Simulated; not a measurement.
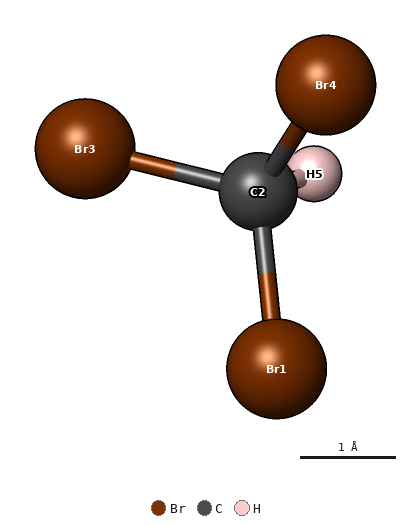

Fig. 1: The input geometry (ball-and-stick view, seen at a tilt; atoms are numbered from 1 in the order of the input). Bond lengths as drawn: Br–C 1.92 Å and C–H 1.08 Å.

**CHBr$_{3}$: single-point calculation**

CHBr$_{3}$ (bromoform), multiplicity 3, computed with SVWN5/def2-SVP, UKS.

The geometry is that of the parent species in another charge or spin state. The geometry comes from this level: PBE0-D4/def2-TZVP.

## Input
```yaml
basis:
  gaussian:
    orbitals: def2-SVP
crystal:
  periodic: [false, false, false]
  atoms:
    - {symbol: Br, position_ang: [-0.678530, 0.301690, 1.738170]}
    - {symbol: C, position_ang: [0.069950, 0.097560, -0.020620]}
    - {symbol: Br, position_ang: [1.208400, -1.447050, -0.136140]}
    - {symbol: Br, position_ang: [-1.291550, 0.082940, -1.377570]}
    - {symbol: H, position_ang: [0.691730, 0.964850, -0.203840]}
magnetization:
  spin_polarized: true
  initial_magnetization: 2
hamiltonian:
  xc: {name: SVWN5}
accuracy: high
output: {orbitals: {seedname: orbitals}}
```

Run as:
```bash
dft run job.yaml --threads 1 --pin off --max-ram 3480MiB --events-out events.jsonl --progress --plain --runs-dir runs
```

## The program's output
```
Functional definition: SVWN5
  name "SVWN5"
  exchange = slater_x
  correlation = vwn5_c
2193 factors; integrals over basis functions are off by at most 4.7e-9 eV
mean field evaluation 1: about -210858.4502 eV, gradient 3.0e1 eV
mean field evaluation 2: about -210840.8005 eV, gradient 6.0e1 eV
mean field evaluation 4: about -210862.2254 eV, gradient 2.0e0 eV
mean field evaluation 8: about -210862.2491 eV, gradient 1.4e-1 eV
mean field evaluation 16: about -210862.2446 eV, gradient 3.1e-4 eV
mean field evaluation 32: about -210861.6496 eV, gradient 4.3e0 eV
mean field evaluation 64: about -210860.8497 eV, gradient 2.7e-1 eV
mean field -210862.24455180 eV, -7749.0445597157 hartree, gradient 4.9e-8 eV, S^2 2.000860; 8 other end points of the search recorded, 0 dependent functions left out
reference -210862.24455413 eV, -7749.0445598016 hartree; 57, 55 occupied and 58, 60 virtual orbitals, 2193 factors
Total energy: -210862.24455413 eV, -7749.0445598016 hartree
```

## Results in brief

```json
{"quantity": "outcome", "value": "converged"}
{"quantity": "total energy", "value": "−7749.044560 hartree"}
{"quantity": "basis functions", "value": "115"}
{"quantity": "⟨S²⟩", "value": "2.001"}
{"quantity": "SCF solution under orbital rotations", "value": "stable"}
{"quantity": "HOMO (either spin)", "value": "−2.49 eV"}
{"quantity": "LUMO (either spin)", "value": "−6.89 eV"}
{"quantity": "hardware", "value": "1 thread of Arm Neoverse V2, 24 GiB of memory available, shared host"}
{"quantity": "wall time", "value": "14 s"}
{"quantity": "peak memory", "value": "0.35 GiB"}
```
